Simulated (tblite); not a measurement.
## Geometry relaxation of C7H10S2Si (part 1 of 2)

The run: geometry relaxation of C7H10S2Si, SMILES CC(=S)C1=C[SiH2]SC=CC1. Method and program: GFN2-xTB geometry optimisation, gas phase (tblite 0.8.0).

It belongs to a series of runs on one base structure; here: S inserted into a Si-C bond.

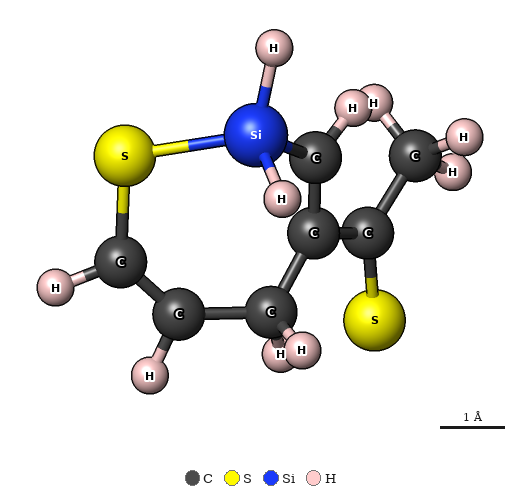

*The starting structure (ball-and-stick view, seen at a tilt).*

Bond lengths as drawn: C–C 1.32 to 1.49 Å, C–H 1.08 to 1.13 Å, C–S 1.64 to 1.78 Å, C–Si 1.83 Å, H–Si 1.46 Å and S–Si 2.15 Å.

The input:
```
{"job": {"kind": "relax", "xc": "GFN2-xTB", "basis": "xTB"}, "charge": 0, "multiplicity": 1}
C     -2.751300    -0.463900    -0.925900
C     -1.836300     0.514800    -0.295800
S     -2.345100     2.039900     0.026400
C     -0.445600     0.122800     0.066100
C     -0.178100    -1.166100    -0.235200
Si     1.437800    -1.974300     0.064200
S      2.844900    -0.803900    -1.067200
C      2.646600     0.869200    -0.479400
C      1.680500     1.491800     0.162300
C      0.357700     1.147000     0.695700
H     -3.745800     0.049700    -1.067700
H     -2.444900    -0.763400    -1.935100
H     -2.980100    -1.328800    -0.260500
H     -0.968100    -1.727300    -0.705700
H      1.713700    -1.829700     1.492600
H      1.345700    -3.361000    -0.371400
H      3.519000     1.494900    -0.720500
H      1.942500     2.552600     0.339100
H     -0.244500     2.103100     0.590600
H      0.446300     1.043400     1.805200
```

The first line tells a small driver script what to run in tblite; the rest is the geometry in Å.

Hardware: 1 CPU thread, shared host.

Launched with:
```bash
OMP_NUM_THREADS=1 python <driver script> task.json out
```

Output:
```
step      E/eV     max force
  0    -768.46480    2.804
  1    -768.65278    1.239
  2    -768.69481    0.659
  3    -768.73995    0.570
  4    -768.81199    0.454
  5    -768.83723    0.384
  6    -768.86390    0.321
  7    -768.87775    0.400
  8    -768.89358    0.318
  9    -768.90888    0.290
 10    -768.91723    0.149
 11    -768.92169    0.149
 12    -768.92541    0.152
 13    -768.92937    0.164
 14    -768.93273    0.132
 15    -768.93509    0.117
 16    -768.93687    0.110
 17    -768.93872    0.100
 18    -768.94120    0.106
 19    -768.94495    0.136
 20    -768.95014    0.176
 21    -768.95604    0.191
 22    -768.96160    0.200
 23    -768.96654    0.200
 24    -768.97160    0.184
 25    -768.97739    0.219
 26    -768.98327    0.224
 27    -768.98883    0.174
 28    -768.99486    0.176
 29    -769.00181    0.220
 30    -769.00934    0.293
 31    -769.01635    0.306
 32    -769.02333    0.234
 33    -769.03032    0.163
 34    -769.03864    0.148
 35    -769.04329    0.186
 36    -769.05366    0.237
 37    -769.06354    0.286
 38    -769.07564    0.294
 39    -769.08607    0.356
 40    -769.09531    0.376
 41    -769.10726    0.291
 42    -769.12618    0.378
 43    -769.13634    0.277
 44    -769.14695    0.212
 45    -769.15613    0.202
 46    -769.16457    0.187
 47    -769.17015    0.234
 48    -769.17482    0.194
 49    -769.17906    0.144
 50    -769.18212    0.122
 51    -769.18424    0.137
 52    -769.18679    0.126
 53    -769.18941    0.135
 54    -769.19211    0.095
 55    -769.19454    0.122
 56    -769.19702    0.124
 57    -769.20001    0.138
 58    -769.20346    0.148
 59    -769.20654    0.121
 60    -769.20880    0.093
 61    -769.21063    0.107
 62    -769.21238    0.115
 63    -769.21392    0.091
 64    -769.21505    0.089
 65    -769.21586    0.076
 66    -769.21672    0.061
 67    -769.21762    0.065
 68    -769.21848    0.060
 69    -769.21916    0.059
 70    -769.21974    0.060
 71    -769.22032    0.058
 72    -769.22090    0.057
 73    -769.22144    0.059
 74    -769.22193    0.053
 75    -769.22240    0.049
 76    -769.22288    0.054
 77    -769.22333    0.060
 78    -769.22374    0.045
 79    -769.22410    0.040
 80    -769.22439    0.039
 81    -769.22463    0.039
 82    -769.22486    0.046
 83    -769.22513    0.045
 84    -769.22544    0.041
 85    -769.22578    0.038
 86    -769.22612    0.060
 87    -769.22647    0.069
 88    -769.22683    0.058
 89    -769.22716    0.033
 90    -769.22746    0.032
 91    -769.22771    0.038
 92    -769.22794    0.042
 93    -769.22816    0.032
 94    -769.22835    0.024
 95    -769.22847    0.020
 96    -769.22854    0.017
 97    -769.22858    0.016
 98    -769.22862    0.014
 99    -769.22867    0.013
100    -769.22871    0.013
101    -769.22874    0.013
102    -769.22877    0.014
103    -769.22880    0.011
104    -769.22882    0.012
105    -769.22885    0.010
106    -769.22887    0.012
107    -769.22889    0.012
108    -769.22891    0.010
109    -769.22893    0.010
110    -769.22894    0.010
111    -769.22895    0.008
```

Trajectory as extended XYZ (Å, eV, eV/Å), 11 of the 112 frames kept, from step=0 to step=111:
```
20
Properties=species:S:1:pos:R:3:forces:R:3 step=0 energy=-768.46480
C    -2.7513   -0.4639   -0.9259   -1.9760   0.3240  -0.0210
C    -1.8363    0.5148   -0.2958    0.9380   0.3810   0.4150
S    -2.3451    2.0399    0.0264   -0.5700  -0.0480  -0.1960
C    -0.4456    0.1228    0.0661   -2.1950  -1.3980  -1.0440
C    -0.1781   -1.1661   -0.2352   -0.1880   0.6520   0.1150
Si    1.4378   -1.9743    0.0642    0.4970  -0.2330   0.4940
S     2.8449   -0.8039   -1.0672    0.1870   0.2670   0.0140
C     2.6466    0.8692   -0.4794    0.7600  -0.1820  -0.3670
C     1.6805    1.4918    0.1623    0.7440   1.0390  -0.0360
C     0.3577    1.1470    0.6957   -0.1540   1.6980   1.1940
H    -3.7458    0.0497   -1.0677    0.8190  -0.3790   0.1080
H    -2.4449   -0.7634   -1.9351    0.1370  -0.1440   0.4230
H    -2.9801   -1.3288   -0.2605    0.4160   0.4560  -0.5950
H    -0.9681   -1.7273   -0.7057    0.2130  -0.1100  -0.0090
H     1.7137   -1.8297    1.4926    0.2140  -0.0840   0.0150
H     1.3457   -3.3610   -0.3714    0.2830   0.1020  -0.1200
H     3.5190    1.4949   -0.7205   -0.2990  -0.7550  -0.1190
H     1.9425    2.5526    0.3391   -0.2760  -0.5150   0.0830
H    -0.2445    2.1031    0.5906    0.5380  -0.7320   0.1720
H     0.4463    1.0434    1.8052   -0.0870  -0.3380  -0.5260
20
Properties=species:S:1:pos:R:3:forces:R:3 step=11 energy=-768.92169
C    -2.8444   -0.4161   -0.9307   -0.0360   0.0580  -0.0270
C    -1.9109    0.5731   -0.3112    0.0620   0.0230  -0.0480
S    -2.4801    2.0814   -0.0044    0.0510  -0.0090   0.0150
C    -0.5521    0.1541    0.0114   -0.0010  -0.0950   0.0220
C    -0.1880   -1.1248   -0.2078   -0.0080  -0.0300  -0.0180
Si    1.4576   -1.9252    0.1551    0.0300   0.0470  -0.0060
S     2.8610   -0.8275   -1.0365    0.0540  -0.0090  -0.0690
C     2.6700    0.8363   -0.4923   -0.0300   0.0080   0.0040
C     1.7041    1.4922    0.1381   -0.0830   0.0330   0.0160
C     0.3373    1.1667    0.6879   -0.0100  -0.0790  -0.0230
H    -3.8105    0.0490   -1.0945   -0.0880   0.0490  -0.0110
H    -2.4506   -0.7402   -1.8940   -0.0340  -0.0860   0.0100
H    -2.9837   -1.2834   -0.2846    0.0180   0.0080  -0.0600
H    -0.8780   -1.7922   -0.7045   -0.0960   0.0820   0.0210
H     1.8361   -1.8633    1.5557    0.0490   0.0250   0.1390
H     1.4924   -3.2668   -0.4040    0.0300  -0.0130   0.0090
H     3.5622    1.3754   -0.7825   -0.0610   0.0340   0.0590
H     1.9461    2.5267    0.3568    0.0480   0.0290  -0.0680
H    -0.2162    2.1118    0.6750    0.0650  -0.0390   0.0910
H     0.4426    0.8834    1.7446    0.0410  -0.0330  -0.0560
20
Properties=species:S:1:pos:R:3:forces:R:3 step=22 energy=-768.96160
C    -2.8710   -0.3804   -0.9734   -0.0230  -0.0140   0.0280
C    -1.8985    0.5751   -0.3575    0.1040   0.0630   0.0080
S    -2.4254    2.0919   -0.0214   -0.0350   0.0670  -0.0450
C    -0.5576    0.1344    0.0019    0.0420  -0.0410   0.0280
C    -0.2043   -1.1494   -0.1927    0.0410  -0.1280  -0.0230
Si    1.4654   -1.8997    0.1925    0.0560  -0.0090  -0.0010
S     2.8565   -0.8121   -1.0340    0.0550  -0.0150   0.0080
C     2.6666    0.8552   -0.5069   -0.0780   0.0160   0.0430
C     1.6795    1.4991    0.1039   -0.0360   0.0580   0.0170
C     0.3525    1.1086    0.7125    0.0080   0.0020  -0.0260
H    -3.8198    0.1278   -1.1189   -0.0470  -0.0080  -0.0180
H    -2.5410   -0.7767   -1.9325    0.1470   0.1290  -0.0420
H    -3.0250   -1.2329   -0.3152   -0.0860  -0.0370   0.1030
H    -0.9100   -1.8079   -0.6765   -0.0070  -0.0330  -0.0420
H     1.8748   -1.7890    1.5888   -0.0330   0.0190   0.0190
H     1.5696   -3.2528   -0.3332   -0.0260   0.0100   0.0290
H     3.5547    1.4113   -0.7791   -0.1020  -0.0300  -0.0750
H     1.8913    2.5496    0.2718   -0.0210   0.0100   0.0160
H    -0.2079    2.0426    0.8241    0.0640  -0.1030   0.1030
H     0.5447    0.7160    1.7235   -0.0220   0.0450  -0.1300
20
Properties=species:S:1:pos:R:3:forces:R:3 step=33 energy=-769.03032
C    -2.8815   -0.3093   -0.9858    0.0460  -0.0470  -0.0180
C    -1.8597    0.5849   -0.3620   -0.0230   0.0760  -0.0620
S    -2.2610    2.1573   -0.1354   -0.0250   0.1590   0.0270
C    -0.5544    0.0701    0.0110    0.0060  -0.0060   0.0980
C    -0.2068   -1.2124   -0.2102   -0.0020  -0.0410   0.1010
Si    1.4774   -1.8916    0.2433    0.1230  -0.0240   0.0330
S     2.8859   -0.7828   -0.9612   -0.0340   0.0560   0.0540
C     2.5943    0.9128   -0.5621   -0.0090  -0.0690  -0.0130
C     1.5939    1.5269    0.0571    0.0180  -0.0300   0.0110
C     0.3769    0.9860    0.7679    0.0700   0.0630   0.1110
H    -3.7984    0.2459   -1.1777    0.0920  -0.0040  -0.0060
H    -2.4937   -0.6948   -1.9272   -0.0590  -0.0600  -0.0820
H    -3.1196   -1.1549   -0.3416    0.0450  -0.0160   0.0310
H    -0.9025   -1.8798   -0.6948   -0.0180   0.0170  -0.1150
H     1.8434   -1.6578    1.6433   -0.0490  -0.1300  -0.0480
H     1.6330   -3.2788   -0.1791    0.0100   0.1190   0.0090
H     3.4251    1.5006   -0.9289   -0.0920  -0.0400  -0.0770
H     1.7220    2.5988    0.1592   -0.1180  -0.0310  -0.0490
H    -0.2088    1.8457    1.1063    0.1100  -0.0820   0.0270
H     0.7294    0.4439    1.6557   -0.0910   0.0900  -0.0310
20
Properties=species:S:1:pos:R:3:forces:R:3 step=44 energy=-769.14695
C    -2.7937   -0.2263   -1.0218    0.1270   0.0380   0.0420
C    -1.7466    0.6395   -0.3959   -0.0760   0.0960   0.1470
S    -2.0065    2.2525   -0.2787    0.0140   0.1110  -0.0190
C    -0.5352    0.0364    0.1243   -0.0120   0.0040  -0.1510
C    -0.1859   -1.2305   -0.1845    0.0450   0.0510   0.0690
Si    1.4759   -1.9068    0.3429    0.0750  -0.0360  -0.0200
S     2.9186   -0.7418   -0.7774   -0.0520   0.0490   0.1480
C     2.4101    0.9402   -0.6624   -0.0820  -0.0080  -0.0130
C     1.4341    1.5093    0.0370    0.0200   0.0670  -0.0170
C     0.4083    0.8866    0.9460   -0.0250  -0.0620  -0.1960
H    -3.6864    0.3544   -1.2554    0.1340  -0.0460   0.0520
H    -2.3995   -0.6529   -1.9455   -0.1090  -0.0550   0.0110
H    -3.0470   -1.0334   -0.3331   -0.0740  -0.0270  -0.1280
H    -0.8111   -1.8199   -0.8461    0.0860   0.0720   0.1200
H     1.7373   -1.8264    1.7784    0.0310  -0.0180   0.0250
H     1.7130   -3.2529   -0.1268   -0.0010  -0.1600  -0.1390
H     3.0439    1.5470   -1.2989   -0.0750  -0.0870   0.1090
H     1.3259    2.5801   -0.0782   -0.0020  -0.0060  -0.0710
H    -0.1295    1.6910    1.4419   -0.1320   0.0060   0.0180
H     0.8692    0.2645    1.7116    0.1080   0.0110   0.0150
20
Properties=species:S:1:pos:R:3:forces:R:3 step=56 energy=-769.19702
C    -2.7534   -0.1982   -1.0242    0.0140  -0.0170   0.0190
C    -1.7064    0.6532   -0.3873    0.0060   0.0180   0.0220
S    -1.9184    2.2769   -0.3217   -0.0350   0.0580  -0.0100
C    -0.5160    0.0362    0.1582    0.0310   0.0350  -0.0060
C    -0.1547   -1.2273   -0.1397   -0.0230  -0.0020  -0.0450
Si    1.4844   -1.9584    0.3706    0.0170  -0.0460   0.0410
S     2.9481   -0.7012   -0.5958    0.1090   0.0470  -0.0160
C     2.3294    0.9432   -0.6675   -0.0040   0.0410  -0.0080
C     1.3566    1.5417    0.0085   -0.0760   0.0050  -0.0150
C     0.4078    0.8992    0.9769    0.0370  -0.0150   0.0740
H    -3.6259    0.4090   -1.2541    0.0050  -0.0660  -0.0170
H    -2.3737   -0.6379   -1.9476   -0.0290   0.0470  -0.0260
H    -3.0334   -1.0155   -0.3602   -0.0590   0.0130   0.0000
H    -0.7572   -1.7922   -0.8337   -0.0840  -0.0820   0.0140
H     1.7319   -1.9777    1.8089   -0.0060  -0.0290   0.0590
H     1.7015   -3.2666   -0.2268   -0.0080   0.0050  -0.0420
H     2.9076    1.5049   -1.3847    0.0640   0.0080   0.0180
H     1.1699    2.5823   -0.2164   -0.0420   0.0010  -0.0240
H    -0.1616    1.6540    1.5229    0.0980   0.0020  -0.0760
H     0.9582    0.2852    1.6912   -0.0150  -0.0220   0.0360
```

Time and hardware: the GFN2-xTB geometry optimisation behind this (20 atoms in its input) took 1.6 s of wall time on one thread of Arm Neoverse V1, with a peak memory of 0.18 GiB. The machine was shared with other jobs, which can slow a run.
